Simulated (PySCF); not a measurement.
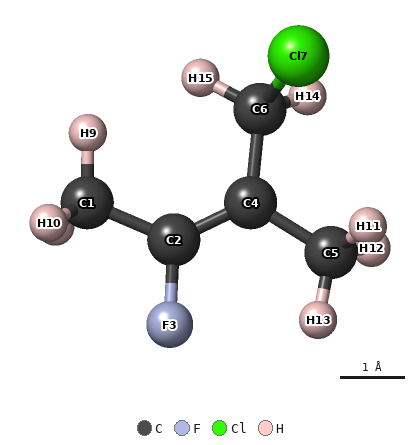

**Figure 1.** The structure (ball-and-stick view, seen on its broad side; atoms are numbered from 1 in the order of the input).

**Run report: C$_{5}$H$_{8}$ClF, X-ray absorption calculation**

C$_{5}$H$_{8}$ClF, computed with core-valence-separated TDA BHandHLYP/aug-pcX-1 H:pcseg-1 Cl:def2-SVPD, K edges, non-relativistic, gas phase (PySCF 2.14.0).

The geometry comes from this level: PBE0-D3(BJ)/def2-SVP.

Input file
```
{"job": {"kind": "xas", "xc": "BHandHLYP", "basis": {"default": "aug-pcX-1", "H": "pcseg-1", "Cl": "def2-SVPD"}}, "charge": 0, "multiplicity": 1}
C      2.102398    -0.183525     0.143549
C      0.732118    -0.698711    -0.106402
F      0.766147    -1.988821    -0.481238
C     -0.460264    -0.090393    -0.012762
C     -1.736802    -0.796317    -0.349237
C     -0.576886     1.329675     0.419164
Cl    -1.107090     2.403515    -0.936441
H      2.560666    -0.708350     0.997576
H      2.121111     0.893857     0.340203
H      2.732528    -0.386447    -0.736050
H     -2.274570    -0.242195    -1.134901
H     -2.403085    -0.840969     0.529015
H     -1.555699    -1.818939    -0.698954
H     -1.344611     1.441096     1.198270
H      0.361725     1.749290     0.796062
```

The first line tells a small driver script what to run in PySCF; the rest is the geometry in Å.

Launch command:
```bash
OMP_NUM_THREADS=1 python <driver script> task.json out
```

What the program printed
```
coarse grid: 13104 points
cycle   1  E = -754.9112052752  dE =  8.574e-01  |g| = 5.242e-01  |ddm| = 5.502e+00
cycle   2  E = -754.9231514073  dE = -1.195e-02  |g| = 5.366e-01  |ddm| = 1.595e+00
cycle   3  E = -754.9722633599  dE = -4.911e-02  |g| = 5.726e-02  |ddm| = 5.608e-01
cycle   4  E = -754.9728235746  dE = -5.602e-04  |g| = 2.547e-02  |ddm| = 1.500e-01
cycle   5  E = -754.9729631030  dE = -1.395e-04  |g| = 5.820e-03  |ddm| = 4.560e-02
cycle   6  E = -754.9729703797  dE = -7.277e-06  |g| = 1.325e-03  |ddm| = 9.826e-03
final grid: 122368 points
cycle   7  E = -755.0386469173  dE = -8.293e-05  |g| = 3.231e-03  |ddm| = 7.201e-02
cycle   8  E = -755.0386472090  dE = -2.917e-07  |g| = 2.725e-03  |ddm| = 8.931e-03
cycle   9  E = -755.0386485119  dE = -1.303e-06  |g| = 5.696e-04  |ddm| = 3.619e-03
cycle  10  E = -755.0386485585  dE = -4.660e-08  |g| = 2.113e-04  |ddm| = 1.013e-03
cycle  11  E = -755.0386485688  dE = -1.029e-08  |g| = 3.668e-05  |ddm| = 2.880e-04
cycle  12  E = -755.0386485692  dE = -3.220e-10  |g| = 1.821e-05  |ddm| = 9.506e-05
```

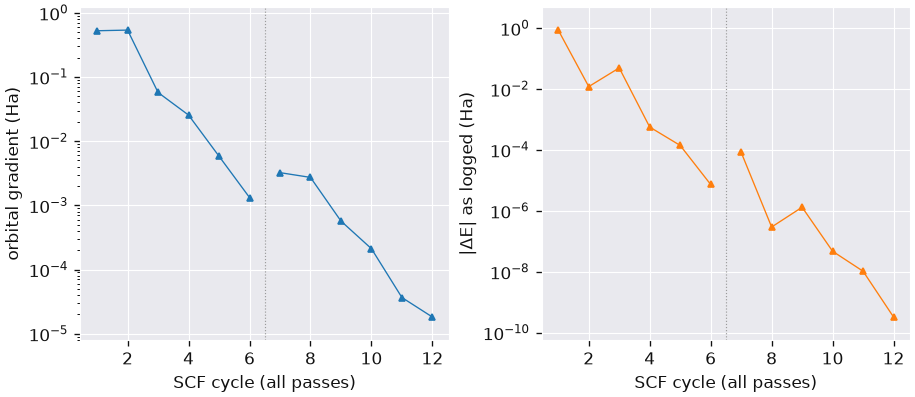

**Figure 2.** Convergence of the self-consistent field: orbital gradient and size of the energy change against the SCF cycle. The dotted line marks the change from a coarse to the final integration grid. The first 6 cycles use a coarse grid, the final grid takes over at cycle 7, and the field converges after 12 cycles in all.

```
converged SCF energy = -755.0386485692

C K edge
   eV          f      from atoms
  283.406   0.05371   C3
  284.837   0.05750   C5
  284.890   0.07767   C1
  285.612   0.00895   C4
  285.702   0.00235   C4
  285.781   0.00663   C0
  285.863   0.00624   C0
  286.306   0.01887   C4
  286.506   0.00391   C3
  286.518   0.03241   C0
  286.640   0.02607   C4
  286.946   0.00567   C4
  286.968   0.02969   C0
  286.994   0.00620   C3
  287.288   0.01269   C5
  287.342   0.00094   C0
  287.371   0.00201   C3
  287.453   0.00196   C4
  287.489   0.00857   C4
  287.586   0.00174   C0
  287.631   0.00362   C3
  287.664   0.00417   C4
  287.770   0.03280   C5
  287.800   0.00779   C4

F K edge
   eV          f      from atoms
  685.988   0.00998   F2
  686.406   0.01877   F2
  687.390   0.01905   F2
  687.877   0.00487   F2
  688.064   0.00090   F2
  688.279   0.00190   F2
  688.717   0.00063   F2
  688.894   0.00080   F2
```

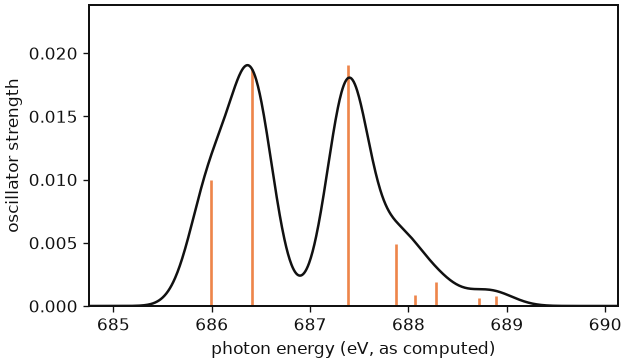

**Figure 3.** Core excitations at the F K edge, with a Gaussian envelope of 0.5 eV full width. The first lies at 685.99 eV, the strongest at 687.39 eV (f = 0.019).

Key numbers

| quantity | value |
| --- | --- |
| outcome | converged |
| total energy | −755.038649 hartree |
| HOMO | −8.14 eV |
| LUMO | 0.44 eV |
| dipole moment | 2.05 D |
| hardware | 1 CPU thread, shared host |
| wall time | 21 s |
| peak memory | 1 GiB |

Hardware: one thread of Intel Xeon Platinum 8581C. The machine was shared with other jobs.
